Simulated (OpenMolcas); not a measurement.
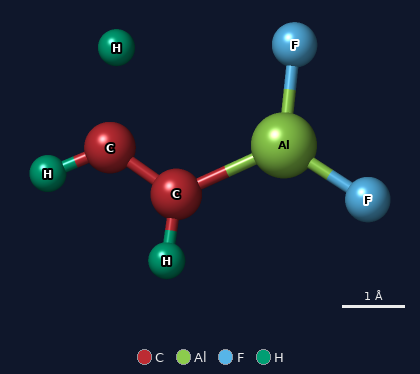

Fig. 1: The structure as given in the input (ball-and-stick view, seen on its broad side). Sticks mark near contacts.

## Run report: C2H3AlF2, single-point calculation

The run: single-point calculation of C2H3AlF2. Method and program: CASSCF/def2-SVP (OpenMolcas 26.06).

A bond length was changed on purpose from its optimised value.

**The input**
```
&GATEWAY
BasLib=$CurrDir
Coord
8
angstrom
C        0.177309      -0.467385       1.386498
C       -0.496191      -1.038085       0.385298
Al      -0.548591      -0.217285      -1.345202
F       -1.358491      -0.870585      -2.615102
F        0.241609       1.201115      -1.597602
H        0.981300       0.938700       1.198400
H        0.226609      -0.907485       2.380298
H       -1.007391      -1.976885       0.590798
Basis=def2-SVP
Group=NoSym
&SEWARD
&RASSCF
FileOrb=$CurrDir/step1.ScfOrb
Spin=1
Nactel=8 0 0
Inactive=19
Ras2=7
OrbListing=Nothing
```

Hardware: 1 thread of Intel Xeon (Granite Rapids), 64 GiB of memory available, shared host.

Launched with:
```bash
export MOLCAS_MEM=1860
pymolcas step2.inp > step2.log
```

**Log**
```
--- Start Module: gateway ---

                                              &GATEWAY

                       available to each process: 1.9 GB of memory, 1 thread

 Basis Set     1 Label: C.DEF2-SVP
 Basis set is read from library:.
 basistype.tbl is not found

 Basis Set     2 Label: AL.DEF2-SVP
 Basis set is read from library:.
 basistype.tbl is not found

 Basis Set     3 Label: F.DEF2-SVP
 Basis set is read from library:.
 basistype.tbl is not found

 Basis Set     4 Label: H.DEF2-SVP
 Basis set is read from library:.
 basistype.tbl is not found

++    Symmetry information:
      ---------------------

                    Character Table for C1

                             E
                    a        1  x, y, xy, Rz, z, xz, Ry, yz, Rx, I
--

++    Basis set information:
      ----------------------

      Basis set label: C.DEF2-SVP.........

      Electronic valence basis set:
      ------------------
      Associated Effective Charge   6.000000 au
      Associated Actual Charge      6.000000 au
      Nuclear Model: Point charge

      Shell  nPrim  nBasis  Cartesian Spherical Contaminant
         s       7       3        X
         p       4       2        X
         d       1       1                 X

      Basis set label: AL.DEF2-SVP.........

      Electronic valence basis set:
      ------------------
      Associated Effective Charge  13.000000 au
      Associated Actual Charge     13.000000 au
      Nuclear Model: Point charge

      Shell  nPrim  nBasis  Cartesian Spherical Contaminant
         s      10       4        X
         p       7       3        X
         d       1       1                 X

      Basis set label: F.DEF2-SVP.........

      Electronic valence basis set:
      ------------------
      Associated Effective Charge   9.000000 au
      Associated Actual Charge      9.000000 au
      Nuclear Model: Point charge

      Shell  nPrim  nBasis  Cartesian Spherical Contaminant
         s       7       3        X
         p       4       2        X
         d       1       1                 X

      Basis set label: H.DEF2-SVP.........

      Electronic valence basis set:
      ------------------
      Associated Effective Charge   1.000000 au
      Associated Actual Charge      1.000000 au
      Nuclear Model: Point charge

      Shell  nPrim  nBasis  Cartesian Spherical Contaminant
         s       4       2        X
         p       1       1        X
--

++    Molecular structure info:
      -------------------------

                    ************************************************
                    **** Cartesian Coordinates / bohr, angstrom ****
                    ************************************************

     Center  Label                x              y              z                     x              y              z
        1      C1               0.335065      -0.883230       2.620101              0.177309      -0.467385       1.386498
        2      C2              -0.937665      -1.961696       0.728108             -0.496191      -1.038085       0.385298
        3      AL3             -1.036687      -0.410609      -2.542063             -0.548591      -0.217285      -1.345202
        4      F4              -2.567176      -1.645167      -4.941827             -1.358491      -0.870585      -2.615102
        5      F5               0.456575       2.269778      -3.019030              0.241609       1.201115      -1.597602
        6      H6               1.854388       1.773886       2.264648              0.981300       0.938700       1.198400
        7      H7               0.428229      -1.714898       4.498111              0.226609      -0.907485       2.380298
        8      H8              -1.903693      -3.735771       1.116446             -1.007391      -1.976885       0.590798

                    ***************************************
                    *    InterNuclear Distances / bohr    *
                    ***************************************

               1 C1            2 C2            3 AL3           4 F4            5 F5            6 H6
    1 C1       0.000000
    2 C2       2.522414        0.000000
    3 AL3      5.362184        3.620731        0.000000
    4 F4       8.135497        5.907931        3.102482        0.000000
    5 F5       6.461891        5.821540        3.105126        5.307260        0.000000
    6 H6       3.081388        4.910305        6.019535        9.119947        5.487900        0.000000
    7 H7       2.056033        4.017400        7.308297        9.904026        8.507988        4.381085
    8 H8       3.925559        2.057027        5.019273        6.443098        7.664180        6.767412

               7 H7            8 H8
    7 H7       0.000000
    8 H8       4.577930        0.000000

                    *******************************************
                    *    InterNuclear Distances / angstrom    *
                    *******************************************

               1 C1            2 C2            3 AL3           4 F4            5 F5            6 H6
    1 C1       0.000000
    2 C2       1.334804        0.000000
    3 AL3      2.837546        1.916009        0.000000
    4 F4       4.305120        3.126343        1.641763        0.000000
    5 F5       3.419485        3.080626        1.643162        2.808481        0.000000
    6 H6       1.630600        2.598421        3.185401        4.826068        2.904072        0.000000
    7 H7       1.088006        2.125917        3.867384        5.240985        4.502234        2.318370
    8 H8       2.077316        1.088532        2.656085        3.409540        4.055710        3.581160

               7 H7            8 H8
    7 H7       0.000000
    8 H8       2.422536        0.000000

                    **************************************
                    *    Valence Bond Angles / degree    *
                    **************************************
                          Atom centers                 Phi
                      2 C2       1 C1       7 H7       122.35
                      1 C1       2 C2       8 H8       117.65

           ***************************************************************
           *              Valence Dihedral Angles / degree               *
           ***************************************************************
                    Atom centers                       Phi1     Phi2     Theta
           7 H7       1 C1       2 C2       8 H8        122.35   117.65    -0.01
--

            Nuclear Potential Energy            200.73840225 au

--- Stop Module: gateway /rc=_RC_ALL_IS_WELL_ ---

--- Start Module: seward ---

                                              &SEWARD

                       available to each process: 1.9 GB of memory, 1 thread

               SEWARD will generate:
                  Multipole Moment integrals up to order  2
                  Kinetic Energy integrals
                  Nuclear Attraction integrals (point charge)
                  One-Electron Hamiltonian integrals
                  Velocity integrals
                  Orbital angular momentum around ( -0.8143  -0.4028  -1.8664 )
                  Velocity quadrupole around ( -0.8143  -0.4028  -1.8664 )
                  Two-Electron Repulsion integrals

                   Integrals are discarded if absolute value <: 1.00E-14
                   Integral cutoff threshold is set to       <: 1.00E-16

            Nuclear Potential Energy            200.73840225 au

      Basis set specifications :
      Symmetry species         a
      Basis functions           89

--- Stop Module: seward /rc=_RC_ALL_IS_WELL_ ---
--- Module seward spent 1 second ---

--- Start Module: rasscf ---

                                              &RASSCF

                       available to each process: 1.9 GB of memory, 1 thread

      Header of the ONEINT file:
      --------------------------

      OrdInt status: non-squared

      Cartesian coordinates in angstrom:
      -----------------------------------------------------
      No.  Label        X            Y            Z
      -----------------------------------------------------
       1   C1         0.17730900  -0.46738500   1.38649800
       2   C2        -0.49619100  -1.03808500   0.38529800
       3   AL3       -0.54859100  -0.21728500  -1.34520200
       4   F4        -1.35849100  -0.87058500  -2.61510200
       5   F5         0.24160900   1.20111500  -1.59760200
       6   H6         0.98130000   0.93870000   1.19840000
       7   H7         0.22660900  -0.90748500   2.38029800
       8   H8        -1.00739100  -1.97688500   0.59079800
      -----------------------------------------------------
      Nuclear repulsion energy =  200.73840225

++    Wave function specifications:
      -----------------------------

      Number of closed shell electrons          38
      Number of electrons in active shells       8
      Max number of holes in RAS1 space          0
      Max nr of electrons in RAS3 space          0
      Number of inactive orbitals               19
      Number of active orbitals                  7
      Number of secondary orbitals              63
      Spin quantum number                      0.0
      State symmetry                             1
--

++    Orbital specifications:
      -----------------------

      Symmetry species                           1
                                                 a
      Frozen orbitals                            0
      Inactive orbitals                         19
      Active orbitals                            7
      RAS1 orbitals                              0
      RAS2 orbitals                              7
      RAS3 orbitals                              0
      Secondary orbitals                        63
      Deleted orbitals                           0
      Number of basis functions                 89
--

++    CI expansion specifications:
      ----------------------------

      Number of CSFs                           490
      Number of spin combinations              630
      Number of determinants                  1225
      Number of root(s) required                 1
      Root chosen for geometry opt.              1
      CI root used                               1

      highest root included in the CI            1
      max. size of the explicit Hamiltonian    200
--

++    Optimization specifications:
      ----------------------------

      RASSCF algorithm: Conventional
      Maximum number of macro iterations       200
      Maximum number of SX iterations          100
      Threshold for RASSCF energy            1.000E-08
      Threshold for max MO rotation          1.000E-01
      Threshold for max BLB element          1.000E-04
      Level shift parameter                  5.000E-01
      Make Quasi-Newton update
--

      The MO-coefficients are taken from the file:
      step1.ScfOrb
      Title: SCF orbitals

      Total molecular charge    0.00

      ************************************************************************************************************************
      *                                            Wave function control section                                             *
      ************************************************************************************************************************

                                         RASSCF iterations: Energy and convergence statistics
                                         ----------------------------------------------------

          iter iter root      energy       change     param      element    value   shift minimum  type update hh:mm:ss
 Nr of preliminary CI iterations:   3
 ###############################################################################
 ###    WARNING: Large orbital rotation.                                     ###
 ###############################################################################
      Molecular orbital  25 of symmetry 1 MO space 2  weight is    0.498617
        1   1   80    1  -518.05030065    0.00E+00  -5.13E-01*  26  39 1  1.34E-02*  0.00   0.00    SX    NO    0:00:00
        2   4   29    1  -518.10043116   -5.01E-02* -4.95E-01*  22  52 1 -1.60E-02*  0.00   0.00    SX    NO    0:00:00
        3   3   20    1  -518.11266357   -1.22E-02* -1.44E-01*  23  45 1 -6.35E-03*  0.00   0.00    SX    NO    0:00:00
        4   3   17    1  -518.11571190   -3.05E-03* -4.24E-02   23  45 1 -5.57E-03*  0.01   0.00    SX    NO    0:00:00
        5   3   16    1  -518.11654158   -8.30E-04* -4.15E-02   23  45 1 -3.72E-03*  0.01   2.21    LS   YES    0:00:00
        6   3   15    1  -518.11689066   -3.49E-04*  1.49E-02   23  45 1 -1.84E-03*  0.01   1.24    QN   YES    0:00:00
        7   3   15    1  -518.11697012   -7.95E-05*  9.99E-03   23  45 1 -5.56E-04*  0.01   1.70    LS   YES    0:00:00
        8   3   15    1  -518.11698625   -1.61E-05* -1.28E-02   13  25 1  4.18E-04*  0.01   1.04    QN   YES    0:00:00
        9   4   13    1  -518.11700778   -2.15E-05* -1.70E-02   23  45 1  4.32E-04*  0.01   2.42    LS   YES    0:00:00
       10   4   14    1  -518.11701965   -1.19E-05* -6.94E-03   23  64 1  6.04E-04*  0.01   1.11    QN   YES    0:00:00
       11   4   13    1  -518.11703124   -1.16E-05* -9.84E-03   23  45 1  2.91E-04*  0.01   2.50    LS   YES    0:00:00
       12   4   13    1  -518.11703823   -6.98E-06* -7.25E-03   19  59 1  9.07E-04*  0.01   1.13    QN   YES    0:00:00
       13   4   13    1  -518.11704495   -6.72E-06* -5.89E-03   23  64 1 -3.00E-04*  0.01   1.31    QN   YES    0:00:00
       14   4   12    1  -518.11704813   -3.19E-06*  5.60E-03   21  42 1  1.59E-04*  0.01   1.53    QN   YES    0:00:00
       15   4   11    1  -518.11704931   -1.17E-06*  3.85E-03   13  25 1  6.04E-05   0.01   1.34    QN   YES    0:00:00
       16   4   10    1  -518.11704958   -2.71E-07*  2.55E-03   21  49 1  3.93E-05   0.01   1.43    QN   YES    0:00:00
       17   3    9    1  -518.11704965   -7.01E-08* -6.38E-04   21  42 1 -1.78E-05   0.01   1.23    QN   YES    0:00:00
       18   3    8    1  -518.11704966   -8.86E-09  -7.71E-05   13  25 1 -5.82E-06   0.01   1.24    QN   YES    0:00:00
      Convergence after 18 iterations
       19   1    8    1  -518.11704966   -9.35E-10  -7.71E-05   21  49 1 -2.91E-06   0.01   1.24    QN   YES    0:00:00

      ************************************************************************************************************************
                                                      Wave function printout:
                       occupation of active orbitals, and spin coupling of open shells (u,d: Spin up or down)
      ************************************************************************************************************************

      Note: transformation to natural orbitals
      has been made, which may change the order of the CSFs.

      printout of CI-coefficients larger than  0.05 for root  1
      energy=    -518.117050
      conf/sym  1111111     Coeff  Weight
             1  2222000   0.95281 0.90785
             3  2220200  -0.18095 0.03274
            20  22udu0d   0.06646 0.00442
            85  2202002  -0.19716 0.03887
           134  2022020  -0.08173 0.00668

      Natural orbitals and occupation numbers for root  1
      sym 1:   1.997297   1.979938   1.912376   1.920839   0.081320   0.018998   0.089233

      ************************************************************************************************************************
      *                                                    Final results                                                     *
      ************************************************************************************************************************

++    Final optimization conditions:
      ------------------------------

      Average CI energy                            -518.11704966
      RASSCF energy for state  1                   -518.11704966
      Super-CI energy                                -0.00000000
      RASSCF energy change                            0.00000000
      Max change in MO coefficients              -1.504E-04
      Max non-diagonal density matrix element    -7.711E-05
      Maximum BLB matrix element                 -2.909E-06
      (orbital pair  21,  49 in symmetry   1)
      Norm of electronic gradient            1.348E-05
--

      Final state energy(ies):
      ------------------------

::    RASSCF root number  1 Total energy:   -518.11704966
      Von Neumann Entropy (Root   1) =  0.58594

      Mulliken population analysis for root number:  1
      -----------------------------------------------

++    Molecular charges:
      ------------------

      Mulliken charges per centre
      ---------------------------

                C1      C2      AL3     F4      F5      H6      H7      H8
      Total    6.0697  6.4434 11.6160  9.5364  9.5370  0.9475  0.9284  0.9217

      N-E     -0.0697 -0.4434  1.3840 -0.5364 -0.5370  0.0525  0.0716  0.0783

      Total electronic charge=   46.000000

      Total            charge=   -0.000000
--

      Expectation values of various properties for root number:  1
      -----------------------------------------------------------

++    Molecular properties:
      ---------------------

      Charge (e):
                      =   -0.0000
      Dipole Moment (debye):
      Origin of the operator (angstrom)=   -0.4309   -0.2131   -0.9877
                   X= -9.2811E-02               Y= -1.3076E+00               Z=  2.2089E+00           Total=  2.5686E+00
      Quadrupole Moment (debye*angstrom):
      Origin of the operator (angstrom)=   -0.4309   -0.2131   -0.9877
                  XX= -3.3987E+01              XY= -3.4216E+00              XZ= -2.1953E+00              YY= -3.6107E+01
                  YZ= -1.2295E+00              ZZ= -3.5655E+01
      In traceless form (debye*angstrom)
                  XX=  1.8941E+00              XY= -5.1324E+00              XZ= -3.2930E+00              YY= -1.2860E+00
                  YZ= -1.8442E+00              ZZ= -6.0806E-01
--

      Average orbitals are written to the RASORB file
      Natural orbitals for root   1 are written to the RASORB.1 file
      Spin density orbitals for root   1 are written to the SPDORB.1 file

--- Stop Module: rasscf /rc=_RC_ALL_IS_WELL_ ---
--- Module rasscf spent 7 seconds ---

.##################.
.# Happy landing! #.
.##################.

    Timing: Wall=9.03 User=6.94 System=2.06
```

**Key numbers**

| quantity | value |
| --- | --- |
| outcome | converged |
| total energy | −518.117050 hartree |
| CASSCF energy | −518.117050 hartree |
| basis functions | 89 |
| wall time | 9.3 s |
| peak memory | 0.48 GiB |

Further notes kept with the run: an active orbital turned away from the chosen space; an active orbital is nearly full or empty.
